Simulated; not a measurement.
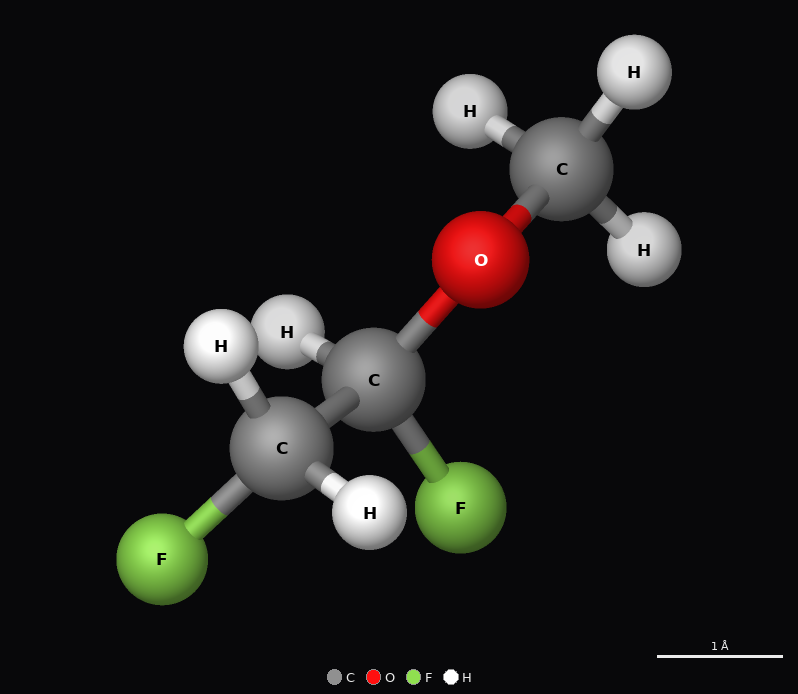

The picture shows the input geometry.

Input:

```yaml
crystal:
  periodic: [false, false, false]
  atoms:
    - {symbol: C, position_ang: [-1.458301, 0.224758, -1.168940]}
    - {symbol: O, position_ang: [-0.269977, -0.381584, -0.699112]}
    - {symbol: C, position_ang: [0.199573, 0.140583, 0.471817]}
    - {symbol: F, position_ang: [-0.651832, -0.165896, 1.517984]}
    - {symbol: C, position_ang: [1.548797, -0.478452, 0.738047]}
    - {symbol: F, position_ang: [2.112885, 0.103269, 1.847223]}
    - {symbol: H, position_ang: [-1.678786, -0.222001, -2.136780]}
    - {symbol: H, position_ang: [-1.320389, 1.305539, -1.291938]}
    - {symbol: H, position_ang: [-2.290965, 0.042325, -0.485295]}
    - {symbol: H, position_ang: [0.254765, 1.239022, 0.446209]}
    - {symbol: H, position_ang: [1.429243, -1.550103, 0.916798]}
    - {symbol: H, position_ang: [2.201988, -0.312762, -0.122010]}
basis:
  gaussian: {orbitals: def2-SVP}
hamiltonian: {xc: {name: BLYP}, dispersion: d3bjatm}
md: {timestep: 2 fs, n_steps: 20, ensemble: nve, temperature: 700, initial_velocities: maxwell_boltzmann, seed: 961}
```

Command:

```sh
dft run in.yaml --threads 4 --pin off --events-out ev --progress --plain --max-ram 10444MiB
```

Result (its end):

```
mean field -10677.82294492 eV, -392.4027555376 hartree, gradient 2.8e-5 eV, S^2 0.000000; 1 other end points of the search recorded, 0 dependent functions left out
the calculation of the forces begins
reference -10677.82322673 eV, -392.4027658937 hartree; 25, 25 occupied and 89, 89 virtual orbitals, 1261 factors
md step    20: t =    40.00 fs  T =   439.3 K  F+E_penalty+E_count = -10678.21273114 eV  E_kin = 0.567775 eV  conserved = -10677.64495631 eV  (31 SCF iters, 5 dispersion substeps)
Total energy: -10678.21301295 eV, -392.4170902731 hartree
Atom 0 at    -1.424515     0.260714    -1.260037 Å, force     0.287201     1.194468    -0.535152 eV/Å
Atom 1 at    -0.317929    -0.426097    -0.670926 Å, force    -0.086401    -1.013563    -0.790389 eV/Å
Atom 2 at     0.128420     0.100645     0.491454 Å, force     0.423156     1.881177     1.021526 eV/Å
Atom 3 at    -0.753372    -0.183899     1.554013 Å, force     0.375571    -0.114607    -0.090607 eV/Å
Atom 4 at     1.577257    -0.392786     0.713432 Å, force    -0.000448    -1.345639     0.992862 eV/Å
Atom 5 at     2.251085     0.079469     1.880251 Å, force    -1.145927    -0.349195    -0.821014 eV/Å
Atom 6 at    -1.854216    -0.434620    -2.038706 Å, force     0.396111     0.687103     0.228931 eV/Å
Atom 7 at    -1.005805     1.312527    -1.721052 Å, force    -1.235263    -2.014179     0.782422 eV/Å
Atom 8 at    -2.223395     0.412914    -0.475541 Å, force     0.402008     0.275217    -0.519714 eV/Å
Atom 9 at     0.151798     1.244341     0.389269 Å, force    -0.026305    -0.644252     0.469324 eV/Å
Atom 10 at     1.602401    -1.562721     0.697049 Å, force     0.031387     1.605588    -0.004831 eV/Å
Atom 11 at     2.101371     0.050658    -0.128155 Å, force     0.578910    -0.162117    -0.733358 eV/Å
Dipole moment:    -0.173446     0.121265    -0.532740 e Å
```

The calculation finished and met its thresholds.

Timing: the run behind this (12 atoms in its input) took 26 s (wall time) on 4 threads of Arm Neoverse V1. The host was shared, and the program was a development build.
